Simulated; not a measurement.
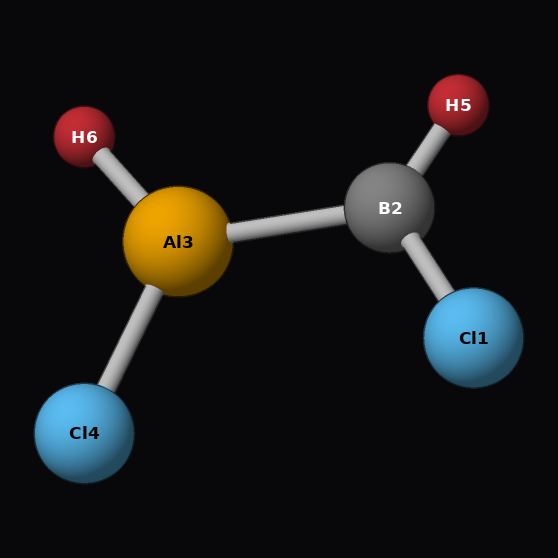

The questions are on Mulliken charges. The geometry was computed by an optimisation with PBE0-D4/def2-TZVP. No frequency run is at hand to confirm it as a minimum. Properties computed with RKS PBE0-D4/def2-TZVP.

Q: Which atom carries the highest charge (most positive or least negative)?

A: Al3 (0.42 e).

Q: And the lowest?

A: Cl4 (−0.26 e).

Give the Mulliken charges atom by atom.

| atom | value (e) |
| --- | --- |
| Cl1 | −0.07 |
| B2 | −0.04 |
| Al3 | 0.42 |
| Cl4 | −0.26 |
| H5 | 0.05 |
| H6 | −0.09 |

Mulliken values depend strongly on the basis set and can even reverse the polarity of a bond.

Run time: the PBE0-D4/def2-TZVP relaxation behind this (6 atoms in its input) took 35 s of wall time on 2 threads of Arm Neoverse V1. The host was shared, so the time is rough. The program was a development build.
